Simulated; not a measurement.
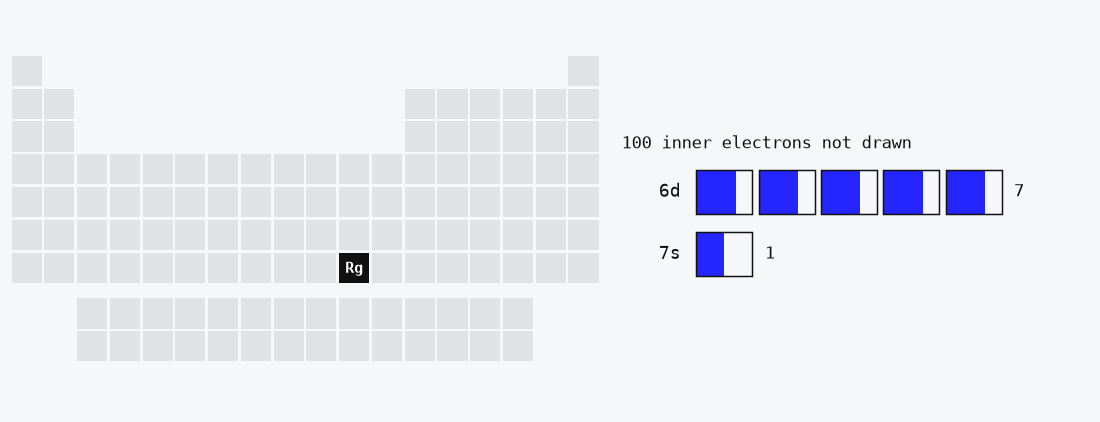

Figure 1. Left, the place of roentgenium in the periodic table; right, the outer shells as the input fills them: a box for each of the 2l + 1 orbitals, shaded by the share of the shell that is filled, with the electron count at the right.

**Atomic calculation, with input and output: Rg³⁺**

System: Rg³⁺ (Z = 111, 108 electrons) in the configuration [Rn] 5f14 6d7 7s1 (high spin).
Method: scalar-relativistic Kohn-Sham, PBE, spin-polarised, spherical densities, finite nucleus (the in-house radial solver).

**Key numbers**

```
                       quantity                      value
                        outcome                  converged
                   total energy        −45778.8229 hartree
                 kinetic energy         60103.1072 hartree
        electron–nucleus energy       −121440.0900 hartree
                 Hartree energy         16227.8895 hartree
    exchange–correlation energy        −669.729604 hartree
radius at density 0.001 e/bohr³                  3.62 bohr
                 SCF iterations                         15
                       hardware  1 CPU thread, shared host
```

**The input**
```
Z 111
configuration [Rn] 5f14 6d7 7s1
relativity scalar-relativistic
functional pbe,pbe
spin polarised
nucleus finite rms 6.0522 fm
c 137.035999084
```

Energies in input and log are in hartree, lengths in bohr (the nuclear radius in fm).

**Output**
```
1s      1   1.0000       -6891.11271569
2s      1   1.0000       -1397.34574402
2p      1   3.0000       -1057.23938264
3s      1   1.0000        -374.26735665
3p      1   3.0000        -283.40498988
3d      1   5.0000        -227.09849485
4s      1   1.0000        -107.03516106
4p      1   3.0000         -77.62361756
4d      1   5.0000         -56.19364664
4f      1   7.0000         -36.14309088
5s      1   1.0000         -28.26829890
5p      1   3.0000         -18.51709173
5d      1   5.0000         -10.75928174
5f      1   7.0000          -3.65869218
6s      1   1.0000          -5.96628098
6p      1   3.0000          -3.39479474
6d      1   5.0000          -1.47804833
7s      1   1.0000          -1.40207535
1s      2   1.0000       -6891.11184181
2s      2   1.0000       -1397.34099151
2p      2   3.0000       -1057.23493852
3s      2   1.0000        -374.26517746
3p      2   3.0000        -283.40280305
3d      2   5.0000        -227.09493377
4s      2   1.0000        -107.03087573
4p      2   3.0000         -77.61970702
4d      2   5.0000         -56.18902385
4f      2   7.0000         -36.13865088
5s      2   1.0000         -28.25861030
5p      2   3.0000         -18.50845175
5d      2   5.0000         -10.75046111
5f      2   7.0000          -3.64246582
6s      2   1.0000          -5.93205100
6p      2   3.0000          -3.32962270
6d      2   2.0000          -1.38458553
7s      2   0.0000          -1.31226155
Etot -45778.82291829887
Ekin 60103.107223712206
Encl -121440.08998789775
Eh 16227.889450330742
Exc -669.7296044440714
err 1.588815624770677e-08
it 15
```

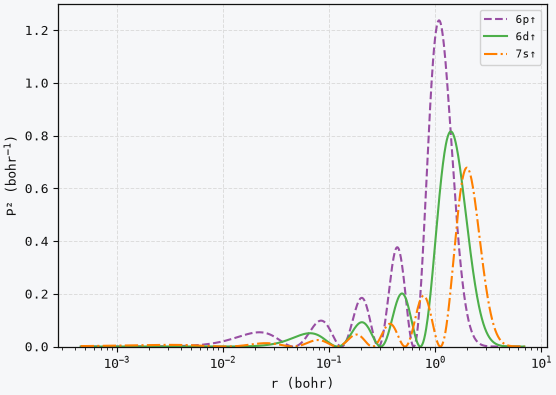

Figure 2. The radial probability densities P² of 7s up, 6d up and 6p up. 6p up: outer maximum at 1.08 bohr, ⟨r⟩ = 1.19 bohr, 4 nodes, eigenvalue −92.4 eV; 6d up: outer maximum at 1.40 bohr, ⟨r⟩ = 1.63 bohr, 3 nodes, eigenvalue −40.2 eV; 7s up: outer maximum at 1.98 bohr, ⟨r⟩ = 2.17 bohr, 6 nodes, eigenvalue −38.2 eV.

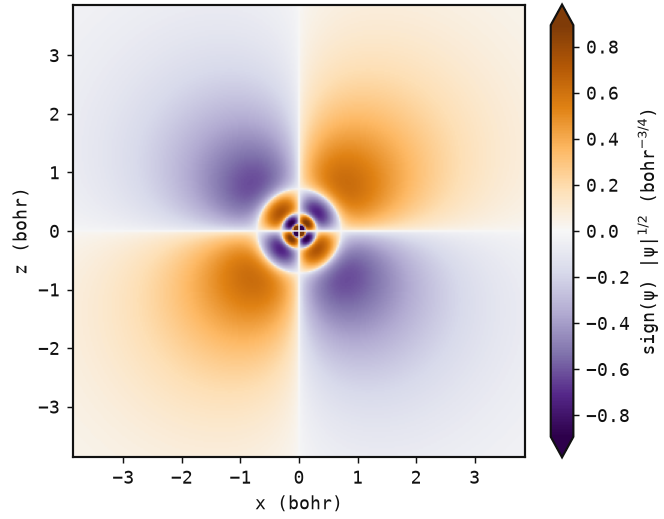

Figure 3. One occupied orbital of down spin is shown. In the xz plane through the nucleus, the colour gives the signed square root of ψ. The radial function comes from the spherical calculation and is multiplied by a real spherical harmonic; the overall sign is chosen so that the largest lobe of P(r) is positive; at the scalar-relativistic level it is the large component. It is 6d(xz) of down spin. It has the nodal planes xy and yz and 3 radial nodes, at r = 0.120, 0.306 and 0.720 bohr. The outermost maximum of P² lies at 1.39 bohr, ⟨r⟩ = 1.63 bohr, 90 % of the charge lies within 2.41 bohr, and the eigenvalue is −37.7 eV, with 2 electrons in the shell for this spin.

The run behind this took 0.4 s on one thread (processor not recorded).
